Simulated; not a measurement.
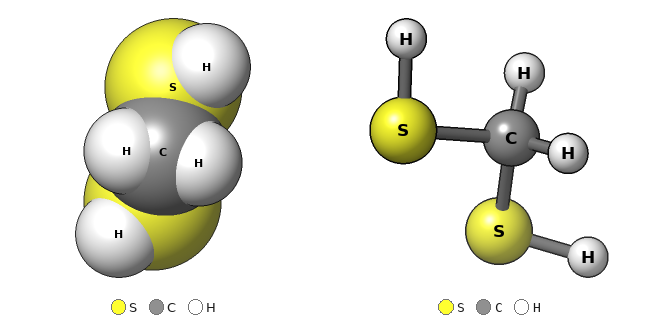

Both panels show the same species.

Computed geometry: PBE0-D4/def2-TZVP optimisation. No frequency run is at hand to confirm it as a minimum.

Describe the molecule.

The molecule is CH₄S₂. SMILES: `SCS`. It has no ring. Among its groups: thiol. This geometry has C2 symmetry. Coordination: 2 S bent; 1 C tetrahedral.

Time and hardware: a run of the PBE0-D4/def2-TZVP relaxation behind this (7 atoms in its input) took 13 s of wall time on 2 threads of Intel Xeon 6975P-C. The host was shared with other jobs. The program was a development build.
